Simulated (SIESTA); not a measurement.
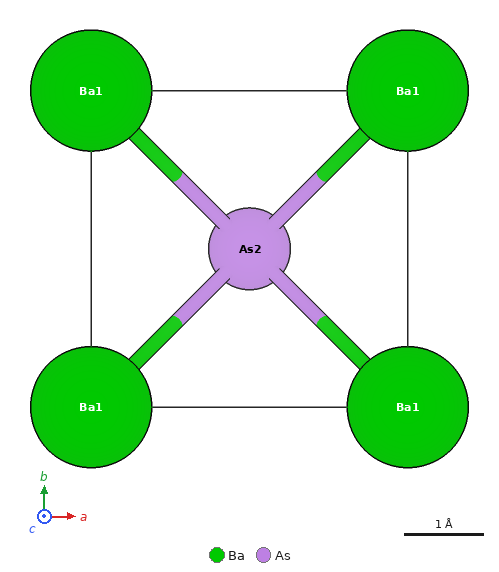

Solid BaAs (a generated structure, set up in Pm-3m), before the relaxation. The picture is a ball-and-stick view of the cell of the calculation, seen along the c axis.

The run lets cell and atoms move.

The calculation used Kohn-Sham DFT of a periodic cell, AM05, PseudoDojo 0.4 standard, converted to PSML (SIESTA).

The input:
```
SystemName                      BaAs
SystemLabel                     BaAs
NumberOfSpecies                 2
NumberOfAtoms                   2
%block ChemicalSpeciesLabel
  1  56 Ba
  2  33 As
%endblock ChemicalSpeciesLabel

LatticeConstant                 1.0 Ang
%block LatticeVectors
     4.0245855900     0.0000000000     0.0000000000
     0.0000000000     4.0245855900     0.0000000000
     0.0000000000     0.0000000000     4.0245855900
%endblock LatticeVectors
AtomicCoordinatesFormat         Fractional
%block AtomicCoordinatesAndAtomicSpecies
     0.0000000000     0.0000000000     0.0000000000  1  Ba
     0.5000000000     0.5000000000     0.5000000000  2  As
%endblock AtomicCoordinatesAndAtomicSpecies

%block kgrid.MonkhorstPack
    5   0   0  0.0
    0   5   0  0.0
    0   0   5  0.0
%endblock kgrid.MonkhorstPack
XC.Functional                   GGA
XC.Authors                      AM05
PAO.BasisSize                   DZP
PAO.EnergyShift                 0.01 Ry
Mesh.Cutoff                     750 Ry
OccupationFunction              FD
ElectronicTemperature           0.05 eV
MaxSCFIterations                120
SCF.MustConverge                false
SCF.Mixer.Method                Pulay
SCF.Mixer.Weight                0.25
SCF.Mixer.History               8
SCF.DM.Tolerance                5.0e-05
SCF.H.Tolerance                 1.0e-03 eV
WriteForces                     true
Charge.Mulliken                 end
MD.TypeOfRun                    Broyden
MD.Steps                        40
MD.MaxForceTol                  0.01 eV/Ang
MD.MaxDispl                     0.1 Ang
WriteCoorStep                   true
AtomCoorFormatOut               Fractional
MD.VariableCell                 true
MD.MaxStressTol                 0.05 GPa
```

Command:
```bash
siesta BaAs.fdf > BaAs.out 2>&1
```

### Where does the relaxation end?

After 2 geometry steps the energy has fallen by 8.2 meV per cell of the calculation. All forces vanish by symmetry, so only the cell relaxes. The pressure goes from −0.93 to 0.02 GPa. The atoms keep their places relative to the cell (all moves are under 0.005 Å). The drawn cell changes as follows: a = b = c 4.025 → 3.983 Å (−1.0 %); the volume changes by −3.1 %. Among the contacts that change: Ba1–As2 3.485 → 3.450 Å. The space group stays Pm-3m (No. 221). The run took 64 s on 1 thread of Arm Neoverse V1, on a shared host, peak memory 0.32 GiB.

History of the run:

```csv
step,"E − E(0), meV/atom","pressure, GPa","volume, Å³/atom"
0,0.00,-0.93,32.594
1,-0.20,-0.90,32.563
2,-4.10,0.02,31.598
```

After the run, drawn alike:

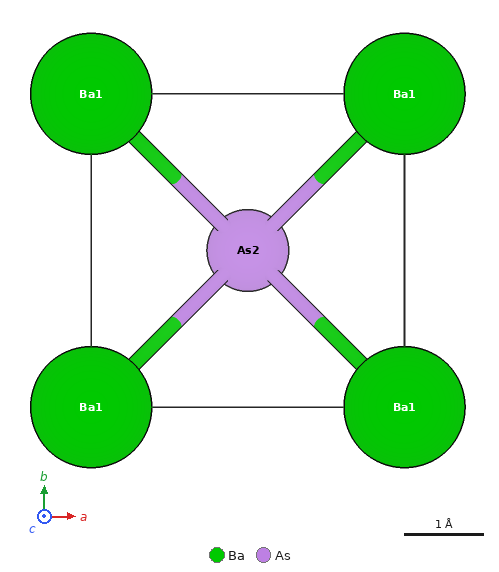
